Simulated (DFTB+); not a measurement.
Single-point calculation, with input and output: C₂H₁₀NSi (charge +1)

System: C₂H₁₀NSi, charge +1, SMILES C[SiH](C)[NH3+].
Method: GFN2-xTB, R-SCC, dispersion built in (DFTB+ 25.1).

The geometry comes from this level: GFN2-xTB.

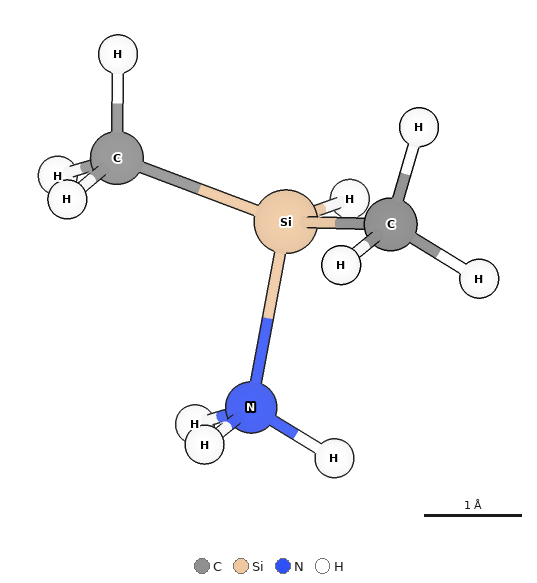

Fig. 1: The input geometry (ball-and-stick view, seen at a tilt).

The input (dftb_in.hsd)
```
# GFN2-XTB single point
Geometry = xyzFormat {
  <<< "input.xyz"
}
Hamiltonian = xTB {
  Method = "GFN2-xTB"
  Charge = 1
  Filling = Fermi {
    Temperature [Kelvin] = 300
  }
}
Options = {
  WriteResultsTag = Yes
}
InputVersion = 25.1
```

File input.xyz
```
14

C     -0.766600     1.032250    -1.288090
Si    -0.431160     0.255640     0.396760
C      1.248290     0.589270     1.185730
N     -0.225090    -1.641940    -0.110330
H      0.057800     0.884110    -1.984050
H     -0.903760     2.106390    -1.192140
H     -1.669020     0.643290    -1.755590
H     -1.568630     0.105360     1.296680
H      1.314660     1.621560     1.519980
H      1.430160    -0.033450     2.059530
H      2.071320     0.432930     0.489970
H     -0.044110    -2.226530     0.704790
H     -1.065130    -1.997940    -0.564820
H      0.551270    -1.770950    -0.758420
```

Machine: 1 thread of Intel Xeon (Sapphire Rapids), 192 GiB of memory available, shared host.

Launch command:
```bash
dftb+ > output.log
```

The program's output
```
|  DFTB+ development version (commit: a23bfb2)

Reading input file 'dftb_in.hsd'
Parser version: 14

--------------------------------------------------------------------------------

Processed input in HSD format written to 'dftb_pin.hsd'

Starting initialization...
--------------------------------------------------------------------------------
WARNING!
-> Dipole printed for a charged system : origin dependent quantity
OpenMP threads:              1
Chosen random seed:          328677825
Current stacksize:           unlimited
Mode:                        Static calculation
Self consistent charges:     Yes
SCC-tolerance:                 0.100000E-04
Max. scc iterations:                    100
Shell resolved Hubbard:      Yes
Spin polarisation:           No
Nr. of up electrons:            13.000000
Nr. of down electrons:          13.000000
Periodic boundaries:         No
Electronic solver:           Relatively robust
Mixer:                       Broyden mixer
Mixing parameter:                  0.200000
Nr. of chrg. vec. in memory:            100
Max. SCC-cycles:                        100
tblite library version:      0.3.0
-> parametrization:          GFN2-xTB
-> repulsion:                Yes
-> dispersion:               Yes
-> halogen bonding:          No
-> electrostatics:           Yes
   -> isotropic:             Yes
   -> anisotropic:           Yes
   -> third-order:           Yes
Electronic temperature:              0.950045E-03 H      0.258520E-01 eV
Initial charges:             Set automatically (system chrg:   0.100E+01)
Included shells:             C:  s, p
                            Si:  s, p, d
                             N:  s, p
                             H:  s
Extra options:
                             Mulliken analysis

--------------------------------------------------------------------------------

***  Geometry step: 0

 iSCC Total electronic   Diff electronic      SCC error
    1   -0.13535905E+02    0.00000000E+00    0.12123975E+01
    2   -0.13761692E+02   -0.13535905E+02    0.12033051E+01
    3   -0.13804746E+02   -0.22578723E+00    0.10362193E+01
    4   -0.13799950E+02   -0.43053790E-01    0.28061385E+00
    5   -0.13803944E+02    0.47957743E-02    0.22566576E+00
    6   -0.13804215E+02   -0.39944637E-02    0.12627992E+00
    7   -0.13806359E+02   -0.27028790E-03    0.44745455E-01
    8   -0.13807712E+02   -0.21442041E-02    0.29491617E-01
    9   -0.13807943E+02   -0.13527787E-02    0.90322105E-02
   10   -0.13807926E+02   -0.23083900E-03    0.13304993E-01
   11   -0.13807929E+02    0.16443196E-04    0.31338929E-02
   12   -0.13807914E+02   -0.27798331E-05    0.16984826E-02
   13   -0.13807912E+02    0.14575379E-04    0.67103999E-03
   14   -0.13807914E+02    0.22664581E-05    0.11347177E-03
   15   -0.13807913E+02   -0.14883352E-05    0.51225680E-04
   16   -0.13807913E+02    0.41160109E-06    0.59728873E-05

Total Energy:                      -13.6194623698 H         -370.6044 eV
Extrapolated to 0K:                -13.6194623698 H         -370.6044 eV
Total Mermin free energy:          -13.6194623698 H         -370.6044 eV
Force related energy:              -13.6194623698 H         -370.6044 eV

--------------------------------------------------------------------------------
--------------------------------------------------------------------------------
SCC                                    +       0.01 ( 88.8%)       0.03 ( 93.7%)
--------------------------------------------------------------------------------
Missing                                +       0.00 ( 11.2%)       0.00 (  6.3%)
Total                                  =       0.02 (100.0%)       0.03 (100.0%)
--------------------------------------------------------------------------------
```

File detailed.out
```
Fermi distribution function

Calculation with static geometry

********************************************************************************
 iSCC Total electronic   Diff electronic      SCC error
   16   -0.13807913E+02    0.41160109E-06    0.59728873E-05
********************************************************************************

 Total charge:     1.00000000

 Atomic gross charges (e)
 Atom           Charge
    1      -0.22549251
    2       0.53229723
    3      -0.22550042
    4      -0.31324254
    5       0.09166273
    6       0.08804886
    7       0.08727984
    8      -0.00202543
    9       0.08807427
   10       0.08734723
   11       0.09150185
   12       0.23275932
   13       0.23273454
   14       0.23455504

Nr. of electrons (up):     26.00000000
Atom populations (up)
 Atom       Population
    1       4.22549251
    2       3.46770277
    3       4.22550042
    4       5.31324254
    5       0.90833727
    6       0.91195114
    7       0.91272016
    8       1.00202543
    9       0.91192573
   10       0.91265277
   11       0.90849815
   12       0.76724068
   13       0.76726546
   14       0.76544496

l-shell populations (up)
 Atom Sh.   l       Population
    1   1   0       1.04003621
    1   2   1       3.18545630
    2   1   0       1.43768246
    2   2   1       1.76939839
    2   3   2       0.26062192
    3   1   0       1.04006247
    3   2   1       3.18543795
    4   1   0       1.32561867
    4   2   1       3.98762387
    5   1   0       0.90833727
    6   1   0       0.91195114
    7   1   0       0.91272016
    8   1   0       1.00202543
    9   1   0       0.91192573
   10   1   0       0.91265277
   11   1   0       0.90849815
   12   1   0       0.76724068
   13   1   0       0.76726546
   14   1   0       0.76544496

Orbital populations (up)
 Atom Sh.   l   m       Population  Label
    1   1   0   0       1.04003621  s
    1   2   1  -1       1.07730833  p_y
    1   2   1   0       1.04843773  p_z
    1   2   1   1       1.05971024  p_x
    2   1   0   0       1.43768246  s
    2   2   1  -1       0.35714544  p_y
    2   2   1   0       0.69534449  p_z
    2   2   1   1       0.71690846  p_x
    2   3   2  -2       0.04765145  d_xy
    2   3   2  -1       0.11035201  d_yz
    2   3   2   0       0.02160661  d_z2
    2   3   2   1       0.06835845  d_xz
    2   3   2   2       0.01265341  d_x2-y2
    3   1   0   0       1.04006247  s
    3   2   1  -1       1.07739718  p_y
    3   2   1   0       1.05978844  p_z
    3   2   1   1       1.04825233  p_x
    4   1   0   0       1.32561867  s
    4   2   1  -1       1.42770645  p_y
    4   2   1   0       1.28440387  p_z
    4   2   1   1       1.27551355  p_x
    5   1   0   0       0.90833727  s
    6   1   0   0       0.91195114  s
    7   1   0   0       0.91272016  s
    8   1   0   0       1.00202543  s
    9   1   0   0       0.91192573  s
   10   1   0   0       0.91265277  s
   11   1   0   0       0.90849815  s
   12   1   0   0       0.76724068  s
   13   1   0   0       0.76726546  s
   14   1   0   0       0.76544496  s

Fermi level:                        -0.4779385942 H          -13.0054 eV
Band energy:                       -18.0674472544 H         -491.6403 eV
TS:                                  0.0000000000 H            0.0000 eV
Band free energy (E-TS):           -18.0674472544 H         -491.6403 eV
Extrapolated E(0K):                -18.0674472544 H         -491.6403 eV
Input / Output electrons (q):     26.0000000000     26.0000000000

Energy H0:                         -13.9116181755 H         -378.5544 eV
Energy SCC:                          0.1037049953 H            2.8220 eV
Total Electronic energy:           -13.8079131802 H         -375.7324 eV
Repulsive energy:                    0.1943783849 H            5.2893 eV
Total energy:                      -13.6194623698 H         -370.6044 eV
Extrapolated to 0:                 -13.6194623698 H         -370.6044 eV
Total Mermin free energy:          -13.6194623698 H         -370.6044 eV
Force related energy:              -13.6194623698 H         -370.6044 eV

Non-constrained calculation

SCC converged

Warning: dipole moment is not defined absolutely!
Dipole moment:   -0.27748309   -1.48673137   -0.04039408 au
Dipole moment:   -0.70529171   -3.77889451   -0.10267152 Debye
```

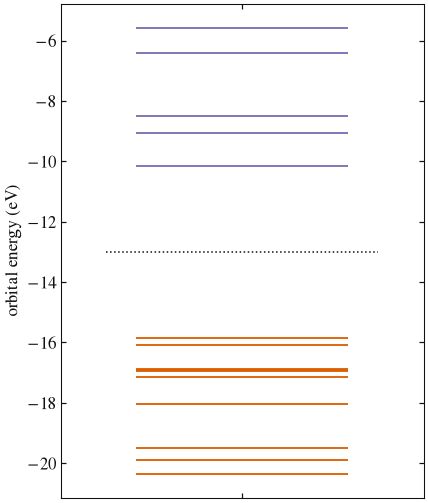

Fig. 2: Orbital energies near the frontier; the dotted line parts filled from empty levels, and levels within 0.02 eV of each other stand side by side. Highest filled −15.84 eV, lowest empty −10.17 eV, 5.67 eV apart.

Key numbers

```json
{"quantity": "outcome", "value": "converged"}
{"quantity": "Mermin free energy", "value": "−13.619462 hartree"}
{"quantity": "basis functions", "value": "31"}
{"quantity": "HOMO", "value": "−15.84 eV"}
{"quantity": "LUMO", "value": "−10.17 eV"}
{"quantity": "peak memory", "value": "0.071 GiB"}
```

Remarks

Settings noted for this run: electronic_temperature.

Cost: the DFTB+ run behind this (14 atoms in its input) took 0.08 s (wall time) on one thread of Intel Xeon Platinum 8488C (Sapphire Rapids). The machine was shared, so the time is rough.
